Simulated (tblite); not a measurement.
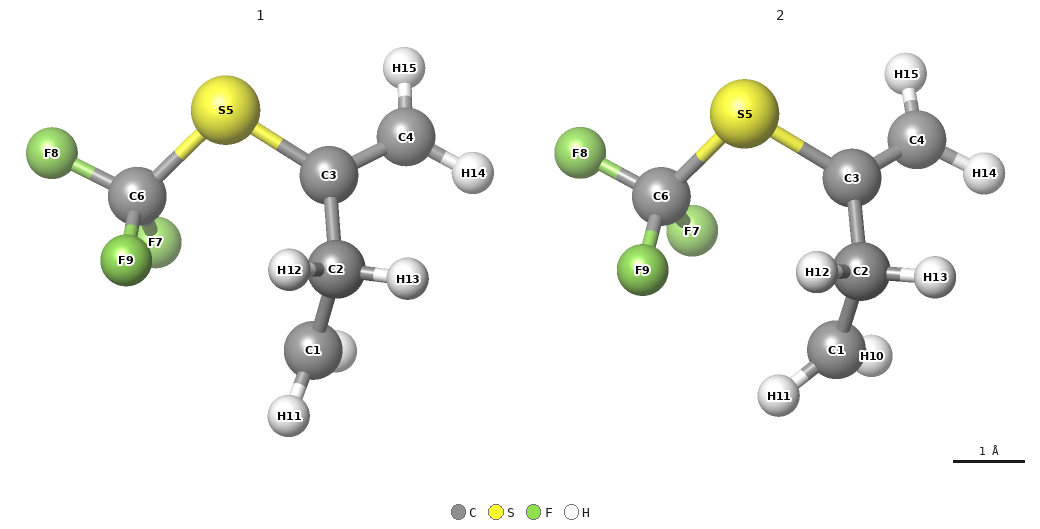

Two geometries of C$_{5}$H$_{6}$F$_{3}$S (multiplicity 2), drawn at one scale. One is the start of a relaxation, the other its converged end. A ball-and-stick model, seen at a tilt.

The calculation used GFN2-xTB geometry optimisation, gas phase (tblite). 

> Which one is relaxed?

Structure 2 is the relaxed one. After 77 geometry steps the energy has fallen by 4.16 kcal/mol. H11 moves most after the best rigid fit: 0.54 Å. Largest moves by element: H 0.54 Å, S 0.36 Å, F 0.29 Å, C 0.17 Å. Among the contacts that change: C3–S5 1.737 → 1.798 Å, C6–F8 1.367 → 1.329 Å, S5–C6 1.794 → 1.827 Å, C3–C4 1.347 → 1.321 Å. Among the angles between lasting bonds that change: C2–C3–C4 120.0° → 125.3°, C2–C3–S5 121.3° → 116.7°, C3–S5–C6 103.1° → 99.4°. Groups turn about C1–C2 by about 30°. Cost: 0.53 s on 1 thread of Arm Neoverse V1, with other jobs on the host.
